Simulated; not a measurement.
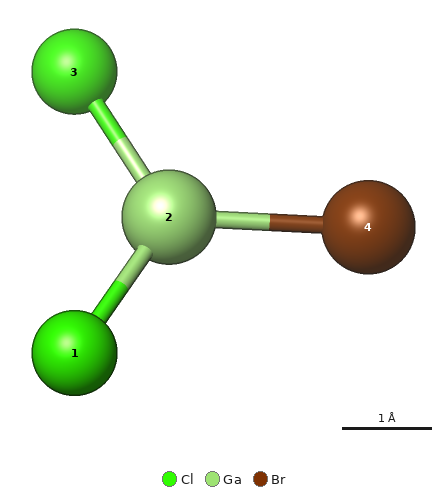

*The input geometry (ball-and-stick view, seen at an oblique angle; atoms are numbered from 1 in the order of the input). Sticks mark near contacts.*

# Run report: GaBrCl₂ (charge +1), single-point calculation

System: GaBrCl₂, charge +1, multiplicity 2.
Method: BHLYP/6-31G*, UKS.

The geometry is that of the parent species in another charge or spin state. The geometry comes from this level: PBE0-D4/def2-TZVP.

### Input
```yaml
crystal:
  periodic: [false, false, false]
  atoms:
    - symbol: Cl
      position_ang: [1.295400, 0.319700, 1.662100]
    - symbol: Ga
      position_ang: [0.025200, -0.037100, 0.009600]
    - symbol: Cl
      position_ang: [-0.400600, -2.030300, -0.554000]
    - symbol: Br
      position_ang: [-0.864600, 1.687400, -1.138000]
basis:
  gaussian:
    orbitals: 6-31G_st_-spherical.json
total_charge: 1
magnetization:
  spin_polarized: true
  initial_magnetization: 1
hamiltonian:
  xc: {name: BHLYP}
accuracy: high
output: {orbitals: {seedname: orbitals}}
```

Machine: 1 thread of Arm Neoverse V2, 24 GiB of memory available, shared host.

Launched with:
```bash
dft run molecule.yaml --threads 1 --pin off --max-ram 2610MiB --events-out events.jsonl --progress --plain --runs-dir runs
```

### Output
```
Functional definition: BHLYP
  name "BHLYP"
  parameter a = 0.5
  exchange = (1 - a)*b88_x + a*exact_x
  correlation = lyp_c
1899 factors; integrals over basis functions are off by at most 3.9e-9 eV
mean field evaluation 1: about -147441.7845 eV, gradient 2.2e1 eV
mean field evaluation 2: about -147436.2144 eV, gradient 3.6e1 eV
mean field evaluation 4: about -147444.7373 eV, gradient 1.8e0 eV
mean field evaluation 8: about -147444.9114 eV, gradient 5.1e-1 eV
mean field evaluation 16: about -147444.9175 eV, gradient 2.8e-2 eV
mean field evaluation 32: about -147444.9176 eV, gradient 7.8e-5 eV
mean field evaluation 64: about -147444.1660 eV, gradient 7.2e0 eV
mean field -147444.91755781 eV, -5418.5007784950 hartree, gradient 9.0e-8 eV, S^2 0.755435; 6 other end points of the search recorded, 0 dependent functions left out
reference -147444.91758409 eV, -5418.5007794606 hartree; 50, 49 occupied and 50, 51 virtual orbitals, 1899 factors
Total energy: -147444.91758409 eV, -5418.5007794606 hartree
```

### Summary

| quantity | value |
| --- | --- |
| outcome | converged |
| total energy | −5418.500779 hartree |
| basis functions | 100 |
| ⟨S²⟩ | 0.755 |
| SCF solution under orbital rotations | stable |
| HOMO (either spin) | −15.39 eV |
| LUMO (either spin) | −12.59 eV |
| wall time | 58 s |
| peak memory | 0.74 GiB |
